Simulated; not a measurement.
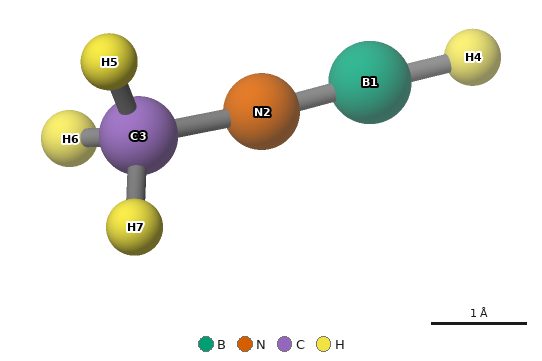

Starting structure of CH$_{4}$BN. The picture is a ball-and-stick view, seen at a tilt.

It is one of the separated products of a reaction.

All numbers below come from RKS PBE0-D4/def2-TZVP.

Input file:
```yaml
crystal:
  periodic: [false, false, false]
  atoms:
    - {symbol: B, position_ang: [-1.317845, -0.390323, 1.011797]}
    - {symbol: N, position_ang: [-0.423876, 0.263411, 0.460774]}
    - {symbol: C, position_ang: [0.558676, 1.096253, -0.104548]}
    - {symbol: H, position_ang: [-2.155710, -1.033242, 1.517638]}
    - {symbol: H, position_ang: [0.502785, 2.101596, 0.321213]}
    - {symbol: H, position_ang: [1.561616, 0.702708, 0.083095]}
    - {symbol: H, position_ang: [0.428052, 1.177379, -1.187285]}
basis:
  gaussian: {orbitals: def2-TZVP}
hamiltonian: {xc: pbe0, dispersion: d4}
relax: {f_tol: 0.005, max_steps: 200}
```

Launched with:
```bash
dft run in.yaml --threads 4 --pin off --events-out ev --progress --plain --max-ram 9574MiB
```

**Predict the outcome.**

After 4 geometry steps the energy has fallen by 0.13 kcal/mol. Largest force component: 0.25 eV/Å at the start, 0.0016 eV/Å at the end. N2 moves most after the best rigid fit: 0.053 Å. By element the largest moves are N 0.053 Å, H 0.040 Å, C 0.008 Å, B 0.007 Å. Some distances before and after: N2–C3 1.407 → 1.401 Å. Bond angles that change, for instance: B1–N2–C3 175.4° → 180.0°.

History of the run:

```tsv
step	E − E(0), kcal/mol	largest force component, eV/Å
0	0.00	0.2506
1	-0.04	0.1473
2	-0.09	0.1218
3	-0.13	0.0102
4	-0.13	0.0016
```

Final geometry:

```xyz
7

B    -1.3144   -0.3943    1.0074
N    -0.4399    0.3045    0.4893
C     0.5534    1.0986   -0.0991
H    -2.1452   -1.0580    1.4997
H     0.5326    2.1173    0.3005
H     1.5502    0.6870    0.0881
H     0.4169    1.1626   -1.1833
```

The end point in the same view:

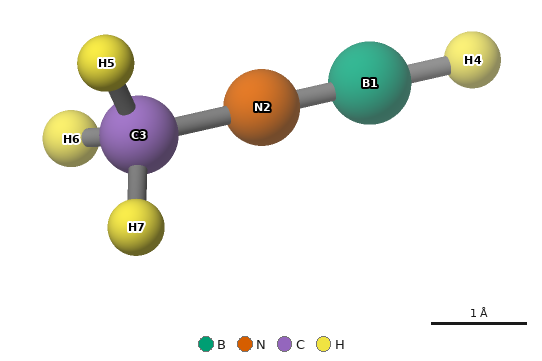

Run time: the PBE0-D4/def2-TZVP relaxation behind this (7 atoms in its input) took 4.8 s of wall time on 4 threads of Arm Neoverse V1. The host was shared, and the program was a development build.
